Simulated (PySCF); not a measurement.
C5H13NSi (SMILES C=N[SiH2][C@H](C)CC)

```yaml
atoms:
  - { symbol: C, position_ang: [2.1683, 2.2428, 0.6289] }
  - { symbol: N, position_ang: [1.3922, 1.5933, -0.0999] }
  - { symbol: Si, position_ang: [1.3351, -0.0473, -0.6273] }
  - { symbol: C, position_ang: [-0.1883, -0.8903, 0.1643] }
  - { symbol: C, position_ang: [-0.1885, -2.3683, -0.2224] }
  - { symbol: C, position_ang: [-1.5241, -0.2612, -0.2380] }
  - { symbol: C, position_ang: [-1.7363, 1.1319, 0.3382] }
  - { symbol: H, position_ang: [1.9656, 3.2946, 0.8189] }
  - { symbol: H, position_ang: [3.0655, 1.8381, 1.1063] }
  - { symbol: H, position_ang: [1.1671, 0.0989, -2.0735] }
  - { symbol: H, position_ang: [2.5201, -0.8662, -0.3208] }
  - { symbol: H, position_ang: [-0.1095, -0.8327, 1.2561] }
  - { symbol: H, position_ang: [0.7289, -2.8600, 0.0929] }
  - { symbol: H, position_ang: [-1.0274, -2.8893, 0.2395] }
  - { symbol: H, position_ang: [-0.2788, -2.4778, -1.3013] }
  - { symbol: H, position_ang: [-2.3340, -0.9117, 0.1101] }
  - { symbol: H, position_ang: [-1.5895, -0.2176, -1.3277] }
  - { symbol: H, position_ang: [-1.6971, 1.1033, 1.4256] }
  - { symbol: H, position_ang: [-0.9657, 1.8104, -0.0148] }
  - { symbol: H, position_ang: [-2.7087, 1.5198, 0.0419] }
```

Geometry: GFN2-xTB.

Level of theory: CAM-B3LYP/def2-SVPD, SCF density, gas phase (PySCF 2.14.0).

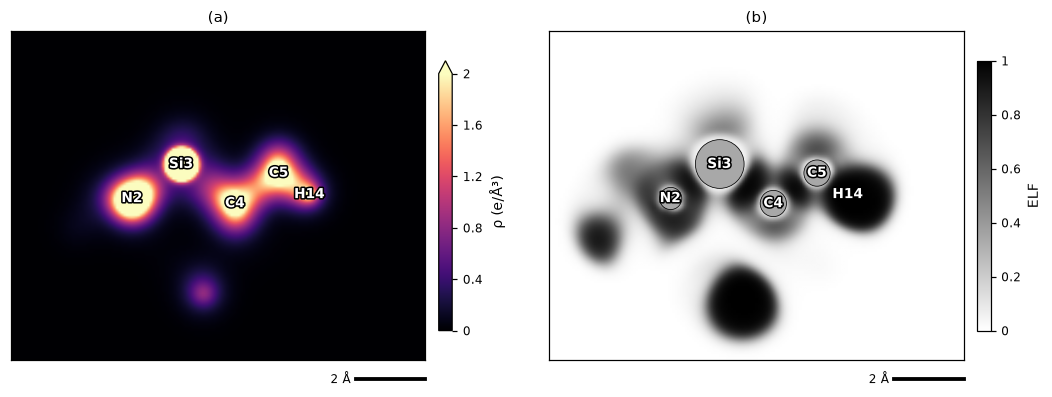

Figure 1. (a) total electron density; (b) electron localisation function on the plane of atoms C4, C5 and H14. Grey discs cover the atomic cores in the ELF map.

**What do the fields say about this system?**

The plane passes through N, Si, C and H nuclei.
C–C (1.53 Å): the density is about 1.6 e/Å³ at the midpoint; the ELF peaks at about 0.95 between the atoms (a covalent bond).
Si–N (1.72 Å): ρ at the midpoint is about 1.1 e/Å³; the ELF peaks at about 0.95 between the atoms: a shared but strongly polarised pair.
C–Si (1.91 Å): ρ at the midpoint is about 0.94 e/Å³; the ELF peaks at about 1 between the atoms; a shared electron pair.
C–H (1.09 Å): ρ is about 1.9 e/Å³ halfway; the ELF climbs to about 1 towards the hydrogen, as it does in any bond to H; an ordinary covalent bond to hydrogen.
The ELF also peaks beside N2, away from the bonds: lone-pair regions.

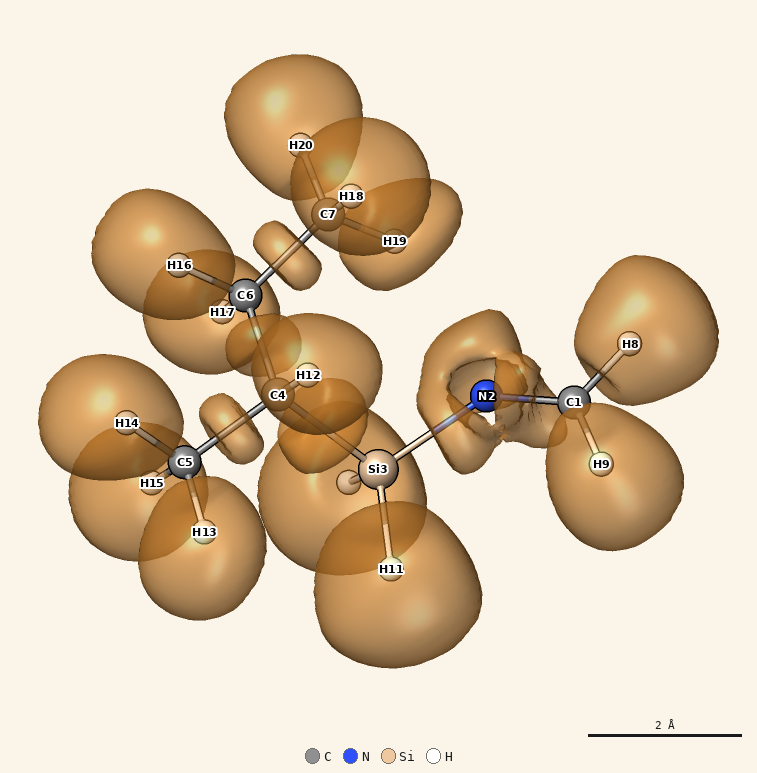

Figure 2. Isosurface of the ELF at 0.75 (orange), seen across its widest extent. Core shells and regions of very low density are left out.

**What do the ELF domains correspond to?**

The ELF exceeds this value in three regions between bonded C–C atoms (shared pairs), one region between bonded C–Si atoms (shared pairs), 13 regions around hydrogen nuclei and one region on N in which the atom's valence shell and bonds are merged.


C–N (1.25 Å): the ELF peaks at about 0.90 between the atoms; a multiple bond. C–C (1.52 Å): the ELF peaks at about 0.95 between the atoms (localised, covalent bonding).

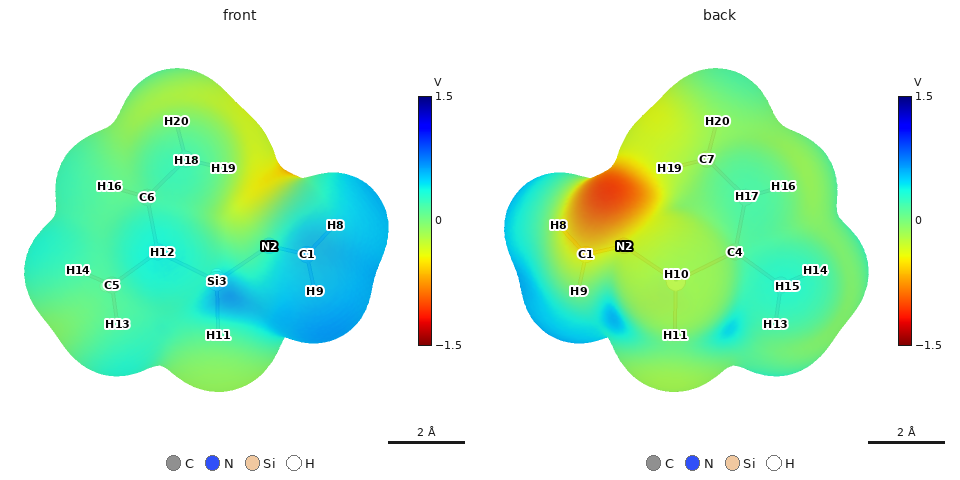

Figure 3. The molecular electrostatic potential painted on the density surface at 0.001 e/bohr³, seen from the front and from behind; the colour scale runs from red (negative) to blue (positive).

**Describe the electrostatic potential map.**

The most negative region (about −1.0 V) lies over N2, the most positive (about +0.7 V) over Si3 and H9. N2 is a likely acceptor of a hydrogen bond.

The TDDFT CAM-B3LYP/def2-SVPD run behind this (20 atoms in its input) took 85 s on one thread of Arm Neoverse V1, with a peak memory of 1.1 GiB. The host was shared, so the time is rough.
